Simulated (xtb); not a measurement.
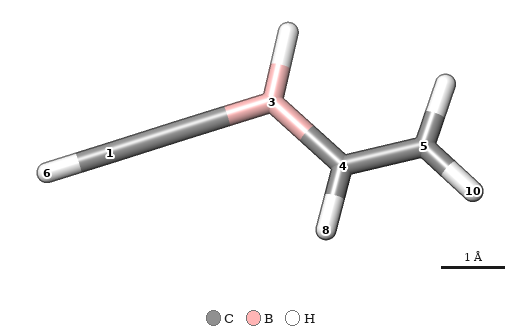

*The starting structure (stick view, seen at an oblique angle; atoms are numbered from 1 in the order of the input).*

Bond lengths as drawn: B–C 1.50 to 1.55 Å, B–H 1.17 Å, C–C 1.21 to 1.33 Å and C–H 1.05 to 1.09 Å.

C4H5B: geometry relaxation (part 1 of 2)

System: C4H5B.
Method: GFN-FF, ALPB solvent nitromethane (xtb 6.7.1 later snapshot).

The geometry comes from this level: GFN2-xTB.

### Log
```
* xtb version 6.7.1
   ID    Z sym.   atoms
    1    6 c      1, 2, 4, 5
    2    5 b      3
    3    1 h      6-10

           -------------------------------------------------
          |                Calculation Setup                |
           -------------------------------------------------

          program call               : xtb mol.coord --gff --opt --alpb nitromethane --parallel 1
          coordinate file            : mol.coord
          omp threads                :                     1

          charge from .CHRG file: 0

          ==================== Thresholds ====================
          CN  :   150.00000
          rep :   500.00000
          disp:  2500.00000
          HB1 :   250.00000
          HB2 :   450.00000

          Pauling EN used:
          Z : 1  EN :  2.20
          Z : 5  EN :  2.04
          Z : 6  EN :  2.55
          electric field strengths (au): 0.000

           -------------------------------------------------
          |           Force Field Initialization            |
           -------------------------------------------------

          distances ...
          ----------------------------------------
          generating topology and atomic info file ...
          pair mat ...
          computing topology distances matrix with Floyd-Warshall algo ...
          making topology EEQ charges ...
          #fragments for EEQ constrain: 1
          ----------------------------------------
          generating topology and atomic info file ...
          pair mat ...
          computing topology distances matrix with Floyd-Warshall algo ...
          making topology EEQ charges ...
          #fragments for EEQ constrain: 1
          rings ...
          # BATM   38
          # H in HB   5

  atom   neighbors  erfCN metchar sp-hybrid imet pi  qest     coordinates
    1  c       2    1.92   0.00         1    0    1  -0.050   -5.350948    0.096036    1.107191
    2  c       2    1.92   0.00         1    0    1  -0.019   -3.075907   -0.001398    1.207270
    3  b       3    2.77   0.02         2    0    1  -0.064   -0.238729   -0.115802    1.317007
    4  c       3    2.78   0.00         2    0    1  -0.024    1.299225    0.057353   -1.169457
    5  c       3    2.79   0.00         2    0    1  -0.055    3.815546   -0.026947   -1.255836
    6  h       1    0.98   0.00         0    0    0   0.046   -7.335690    0.181130    1.030543
    7  h       1    0.96   0.01         0    0    0   0.049    0.780532   -0.328964    3.271891
    8  h       1    0.97   0.00         0    0    0   0.038    0.303225    0.258363   -2.951696
    9  h       1    0.97   0.00         0    0    0   0.039    4.929804   -0.219076    0.440892
   10  h       1    0.97   0.00         0    0    0   0.039    4.872961    0.099286   -2.997805

          #atoms :   10
          #bonds :   9
          #angl  :   11
          #tors  :   11
          #nmol  :   1
          #optfrag :   1
           -------------------------------------------------
          |                   G F N - F F                   |
          |          A general generic force-field          |
          |                  Version 1.0.3                  |
           -------------------------------------------------
      * Solvation model:               ALPB
        Solvent                        nitromethane
        Parameter file                 internal GFN-FF/ALPB
        Dielectric constant                3.6562E+01
        Reference state                gsolv [1 M gas/solution]
        Free energy shift                 -1.1528E-04 Eh      -7.2342E-02 kcal/mol
        Temperature                        2.9815E+02 K
        Density                            1.1400E+00 kg/L
        Solvent mass                       6.1040E+01 g/mol
        Interaction kernel             P16
        Born radius scaling (c1)           1.8228E+00
        Born radii integrator          GBOBC
        Born offset                        0.0000E+00 a0       0.0000E+00 AA
        H-bond correction              true
        Ion screening                  false
        Surface tension                    1.0000E-05 Eh       1.5569E+01 dyn/cm
        Grid points                               230 per atom
          Number of HB bonds (bound hydrogen)     22
          Number of HB bonds (unbound hydrogen)   8
          Number of XB bonds                      0

 E+G (total)                   0 d,  0 h,  0 min,  0.000 sec
 distance/D3 list               ...        0 min,  0.000 sec (  0.552%)
 non bonded repulsion           ...        0 min,  0.000 sec (  3.347%)
 dCN                            ...        0 min,  0.000 sec (  2.054%)
 EEQ energy and q               ...        0 min,  0.000 sec (  8.360%)
 D3                             ...        0 min,  0.000 sec (  5.331%)
 EEQ gradient                   ...        0 min,  0.000 sec (  5.981%)
 bonds                          ...        0 min,  0.000 sec (  4.610%)
 bend and torsion               ...        0 min,  0.000 sec (  6.674%)
 bonded ATM                     ...        0 min,  0.000 sec (  2.142%)
 HB/XB (incl list setup)        ...        0 min,  0.000 sec ( 15.790%)
 GBSA                           ...        0 min,  0.000 sec ( 43.785%)

         :::::::::::::::::::::::::::::::::::::::::::::::::::::
         ::                     SUMMARY                     ::
         :::::::::::::::::::::::::::::::::::::::::::::::::::::
         :: total energy              -1.791830589595 Eh    ::
         :: total w/o Gsolv           -1.786512951600 Eh    ::
         :: w/o Gsasa/hb/shift        -1.786662474900 Eh    ::
         :: gradient norm              0.030640658901 Eh/a0 ::
         ::.................................................::
         :: bond energy               -1.869291972802 Eh    ::
         :: angle energy               0.001093925799 Eh    ::
         :: torsion energy             0.000000211786 Eh    ::
         :: repulsion energy           0.090037111172 Eh    ::
         :: electrostat energy        -0.005107726354 Eh    ::
         :: dispersion energy         -0.003799565982 Eh    ::
         :: HB energy                 -0.000002239736 Eh    ::
         :: XB energy                  0.000000000000 Eh    ::
         :: bonded atm energy          0.000557304517 Eh    ::
         :: external energy            0.000000000000 Eh    ::
         :: -> Gsolv                  -0.005317637995 Eh    ::
         ::    -> Gborn               -0.000149523300 Eh    ::
         ::    -> Gsasa               -0.005044409849 Eh    ::
         ::    -> Ghb                 -0.000008421057 Eh    ::
         ::    -> Gshift              -0.000115283789 Eh    ::
         :: add. restraining           0.000000000000 Eh    ::
         :: total charge               0.000000000000 e     ::
         :::::::::::::::::::::::::::::::::::::::::::::::::::::

      -----------------------------------------------------------
     |                   =====================                   |
     |                        A N C O P T                        |
     |                   =====================                   |
     |               Approximate Normal Coordinate               |
     |                Rational Function Optimizer                |
      -----------------------------------------------------------

          ...................................................
          :                      SETUP                      :
          :.................................................:
          :   optimization level            normal          :
          :   max. optcycles                   200          :
          :   ANC micro-cycles                  20          :
          :   degrees of freedom                24          :
          :.................................................:
          :   RF solver                   davidson          :
          :   write xtbopt.log                true          :
          :   linear?                        false          :
          :   energy convergence         0.5000000E-05 Eh   :
          :   grad. convergence          0.1000000E-02 Eh/α :
          :   maximum RF displ.          1.0000000          :
          :   Hlow (freq-cutoff)         0.1000000E-01      :
          :   Hmax (freq-cutoff)         5.0000000          :
          :   S6 in model hess.         20.0000000          :
          ...................................................

generating ANC from exact Hessian ...
Using GFN-FF Lindh-Hessian
 Shifting diagonal of input Hessian by    9.9872358882936232E-003
 Lowest  eigenvalues of input Hessian
    0.000000    0.000000    0.000000    0.000000    0.000000    0.000000
    0.010000    0.010044    0.015328    0.020385    0.028760    0.041757
    0.061061    0.065558    0.110249    0.119887    0.186137    0.194853
 Highest eigenvalues
    1.239899    1.266914    1.599695    2.137933    2.324094    2.754789

........................................................................
.............................. CYCLE    1 ..............................
........................................................................
     iter. time                 ...        0 min,  0.000 sec
 * total energy  :    -1.7918306 Eh     change        0.0000000E+00 Eh
   gradient norm :     0.0306407 Eh/α   predicted     0.0000000E+00 (   0.00%)
   displ. norm   :     0.0809950 α      lambda       -0.1520210E-02
   maximum displ.:     0.0385598 α      in ANC's #11, #5, #16, ...

........................................................................
.............................. CYCLE    2 ..............................
........................................................................
     iter. time                 ...        0 min,  0.000 sec
 * total energy  :    -1.7929286 Eh     change       -0.1098045E-02 Eh
   gradient norm :     0.0144851 Eh/α   predicted    -0.7650898E-03 ( -30.32%)
   displ. norm   :     0.1652299 α      lambda       -0.1089697E-02
   maximum displ.:     0.1062433 α      in ANC's #2, #1, #11, ...

........................................................................
.............................. CYCLE    3 ..............................
........................................................................
     iter. time                 ...        0 min,  0.000 sec
 * total energy  :    -1.7934058 Eh     change       -0.4771443E-03 Eh
   gradient norm :     0.0119154 Eh/α   predicted    -0.5597256E-03 (  17.31%)
   displ. norm   :     0.1928499 α      lambda       -0.9403323E-03
   maximum displ.:     0.1299467 α      in ANC's #2, #5, #1, ...

........................................................................
.............................. CYCLE    4 ..............................
........................................................................
     iter. time                 ...        0 min,  0.000 sec
 * total energy  :    -1.7933797 Eh     change        0.2606019E-04 Eh
   gradient norm :     0.0143127 Eh/α   predicted    -0.4876509E-03 (*******%)
   displ. norm   :     0.0984455 α      lambda       -0.7129267E-03
   maximum displ.:     0.0691249 α      in ANC's #2, #1, #5, ...

........................................................................
.............................. CYCLE    5 ..............................
........................................................................
     iter. time                 ...        0 min,  0.000 sec
 * total energy  :    -1.7937705 Eh     change       -0.3907595E-03 Eh
   gradient norm :     0.0049334 Eh/α   predicted    -0.3599172E-03 (  -7.89%)
   displ. norm   :     0.0341952 α      lambda       -0.7033810E-04
   maximum displ.:     0.0200383 α      in ANC's #1, #2, #12, ...

........................................................................
.............................. CYCLE    6 ..............................
........................................................................
     iter. time                 ...        0 min,  0.000 sec
 * total energy  :    -1.7938234 Eh     change       -0.5289828E-04 Eh
   gradient norm :     0.0030425 Eh/α   predicted    -0.3521104E-04 ( -33.44%)
   displ. norm   :     0.0429786 α      lambda       -0.5188199E-04
   maximum displ.:     0.0238545 α      in ANC's #1, #4, #12, ...
```

Time and hardware: the xtb run behind this (10 atoms in its input) needed 0.02 s (wall time) on one thread of Arm Neoverse V1. The command was `xtb mol.coord --gff --opt --alpb nitromethane --parallel 1 > out.txt`. The host was shared, so the time is rough.
